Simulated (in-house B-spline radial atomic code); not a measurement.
# Bi⁺ in a hard spherical wall, part 2 of 2

What does confinement do to Bi⁺? The free system is solved first, then the same system inside hard walls. More than one configuration is followed.

Calculated with an in-house B-spline radial atomic code; scalar-relativistic (X2C) Hartree-Fock, spin-polarised. What does confinement do to Bi⁺? The free system is solved first, then the same system inside hard walls. More than one configuration is followed. Earlier steps stand in the parts before.

## 9. Wall at 3.68 bohr, configuration [Xe] 4f14 5d9 6s2 6p2 6f1

Settings, as recorded:

```ini
Z = 83
electrons = 82.0
configuration = [Xe] 4f14 5d9 6s2 6p2 6f1
hamiltonian = x2c
method = hf
spin_polarised = True
nucleus = fermi
rms_radius = 5.5211
mass_number = 209
atomic_mass = 208.980398599
speed_of_light = 137.035999084
wall_radius = 3.68
```

From the record:

```text
{
  "status": "converged",
  "scf [iteration, energy, orbital gradient]": [
    [1, -21524.2438003, 0.93],
    [2, -21524.8764623, 0.148],
    [3, -21525.3208653, 0.0199],
    [4, -21525.3238511, 0.00892],
    [5, -21525.324027, 0.000921],
    [6, -21525.3240393, 0.000479],
    [7, -21525.3240447, 7.71e-05],
    [8, -21525.3240448, 1.63e-05],
    [9, -21525.3240448, 1.51e-06],
    [10, -21525.3240448, 3.19e-07]
  ],
  "energy [hartree]": {"total": -21525.3240448, "kinetic": 25180.8699163, "nuclear": -54597.9676208, "coulomb": 8288.4226669, "exact_exchange": -396.649007214},
  "orbitals [hartree, bohr; first row names the columns]": [
    ["name", "occ", "eps", "<r>"],
    ["1s up", 1.0, -3345.7278, 0.014913],
    ["1s down", 1.0, -3345.7235, 0.014913],
    ["2s up", 1.0, -607.14083, 0.065527],
    ["2s down", 1.0, -607.13087, 0.065526],
    ["2p up", 3.0, -522.11836, 0.059862],
    ["2p down", 3.0, -522.10568, 0.059862],
    ["3s up", 1.0, -149.43482, 0.1707],
    ["3s down", 1.0, -149.42354, 0.1707],
    ["3p up", 3.0, -124.65957, 0.17257],
    ["3p down", 3.0, -124.64535, 0.17256],
    ["3d up", 5.0, -98.394131, 0.15751],
    ["3d down", 5.0, -98.378519, 0.15751],
    ["4s up", 1.0, -35.945256, 0.3768],
    ["4s down", 1.0, -35.923098, 0.37686],
    ["4p up", 3.0, -27.651878, 0.40043],
    ["4p down", 3.0, -27.628573, 0.4005],
    ["4d up", 5.0, -17.702647, 0.42149],
    ["4d down", 5.0, -17.678398, 0.42181],
    ["5s up", 1.0, -6.9430985, 0.83991],
    ["5s down", 1.0, -6.8328389, 0.83839],
    ["5p up", 3.0, -4.5089011, 0.95268],
    ["5p down", 3.0, -4.3667181, 0.9499],
    ["4f up", 7.0, -6.8184761, 0.43978],
    ["4f down", 7.0, -6.7967841, 0.43927],
    ["5d up", 5.0, -1.572089, 1.2177],
    ["5d down", 4.0, -1.4692662, 1.2078],
    ["6s up", 1.0, -0.93083492, 1.9438],
    ["6s down", 1.0, -0.70010417, 1.936],
    ["6p up", 2.0, -0.34235375, 2.127],
    ["6f up", 1.0, 1.8587224, 2.043]
  ],
  "sum_r [bohr^k]": {"-1": 685.7963, "1": 45.48043, "2": 53.17979},
  "energy_minus_base [hartree]": 3.82071108
}
```

It took 0.33 s on 1 thread, shared host.

## 10. Wall at 1.72 bohr, configuration [Xe] 4f14 5d9 6s2 6p2 6f1

The settings differ from step 9 so:

```diff
@@ -11,2 +11,2 @@
 speed_of_light = 137.035999084
-wall_radius = 3.68
+wall_radius = 1.72
```

From the record:

```text
{
  "status": "converged",
  "scf [iteration, energy, orbital gradient]": [
    [1, -21478.2316269, 0.951],
    [2, -21480.4216596, 0.343],
    [3, -21482.2572918, 0.0253],
    [4, -21482.2672164, 0.00953],
    [5, -21482.2677476, 0.00171],
    [6, -21482.2677802, 0.00129],
    [7, -21482.2678001, 3.48e-05],
    [8, -21482.2678001, 1.28e-05],
    [9, -21482.2678001, 6.21e-07]
  ],
  "energy [hartree]": {"total": -21482.2678001, "kinetic": 25325.5290845, "nuclear": -54973.4572041, "coulomb": 8567.78229101, "exact_exchange": -402.121971539},
  "orbitals [hartree, bohr; first row names the columns]": [
    ["name", "occ", "eps", "<r>"],
    ["1s up", 1.0, -3341.3366, 0.014913],
    ["1s down", 1.0, -3341.3029, 0.014913],
    ["2s up", 1.0, -602.93985, 0.065535],
    ["2s down", 1.0, -602.90824, 0.065533],
    ["2p up", 3.0, -517.90104, 0.059871],
    ["2p down", 3.0, -517.8526, 0.059872],
    ["3s up", 1.0, -145.50471, 0.17078],
    ["3s down", 1.0, -145.44296, 0.17077],
    ["3p up", 3.0, -120.7272, 0.17268],
    ["3p down", 3.0, -120.64921, 0.17268],
    ["3d up", 5.0, -94.417044, 0.15765],
    ["3d down", 5.0, -94.351987, 0.15764],
    ["4s up", 1.0, -32.338556, 0.37758],
    ["4s down", 1.0, -32.248119, 0.3778],
    ["4p up", 3.0, -24.062831, 0.40226],
    ["4p down", 3.0, -23.965589, 0.40248],
    ["4d up", 5.0, -14.12612, 0.42552],
    ["4d down", 5.0, -14.047518, 0.42595],
    ["5s up", 1.0, -4.2723537, 0.83712],
    ["5s down", 1.0, -4.0367291, 0.84041],
    ["5p up", 3.0, -1.8411941, 0.91588],
    ["5p down", 3.0, -1.5918116, 0.91629],
    ["4f up", 7.0, -3.2604974, 0.45293],
    ["4f down", 7.0, -3.185639, 0.45212],
    ["5d up", 5.0, 1.4314849, 0.99432],
    ["5d down", 4.0, 1.5776297, 0.99316],
    ["6s up", 1.0, 4.9513761, 1.0784],
    ["6s down", 1.0, 5.3723947, 1.0736],
    ["6p up", 2.0, 7.0380225, 1.0528],
    ["6f up", 1.0, 13.466497, 0.97002]
  ],
  "sum_r [bohr^k]": {"-1": 690.3449, "1": 38.58229, "2": 30.60169},
  "energy_minus_base [hartree]": 46.8769557
}
```

It took 0.37 s on 1 thread, shared host.

## 11. Results

This closing draws on all 2 parts.

| configuration | radius (bohr) | energy above the free system (eV) | highest level (eV) |
| --- | --- | --- | --- |
| [Xe] 4f14 5d10 6s2 6p2 | 7.23 | 0.0664 | -15.552 (6p up) |
| [Xe] 4f14 5d10 6s2 6p2 | 3.68 | 17.015 | -7.793 (6p up) |
| [Xe] 4f14 5d10 6s2 6p2 | 1.72 | 950.32 | 192.60 (6p up) |
| [Kr] 4d9 4f14 5s2 5p6 5d10 5f1 6s2 6p2 | 7.23 | 470.26 | -0.771 (5f up) |
| [Kr] 4d9 4f14 5s2 5p6 5d10 5f1 6s2 6p2 | 3.68 | 495.07 | 12.434 (5f up) |
| [Kr] 4d9 4f14 5s2 5p6 5d10 5f1 6s2 6p2 | 1.72 | 1455.09 | 187.61 (6p up) |
| [Xe] 4f14 5d9 6s2 6p2 6f1 | 7.23 | 49.209 | 8.001 (6f up) |
| [Xe] 4f14 5d9 6s2 6p2 6f1 | 3.68 | 103.97 | 50.578 (6f up) |
| [Xe] 4f14 5d9 6s2 6p2 6f1 | 1.72 | 1275.59 | 366.44 (6f up) |

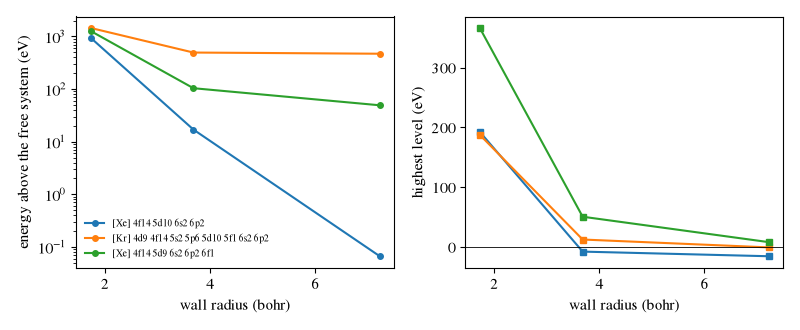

Energy above the free reference (left, logarithmic; it includes the excitation energy of the other configurations) and the highest occupied level (right).

For [Xe] 4f14 5d10 6s2 6p2 the energy above the free reference is 0.0664 eV at 7.23 bohr and 950.32 eV at 1.72 bohr. Its highest level passes zero between 3.68 and 1.72 bohr; in smaller spheres the level is positive, pushed up by confinement, and the wall keeps the electron in. Of [Xe] 4f14 5d10 6s2 6p2 and [Kr] 4d9 4f14 5s2 5p6 5d10 5f1 6s2 6p2, the first stays lower at every radius that both share. At 1.72 bohr the lowest of all 3 is [Xe] 4f14 5d10 6s2 6p2. A hard wall is a crude model of an atom's surroundings.
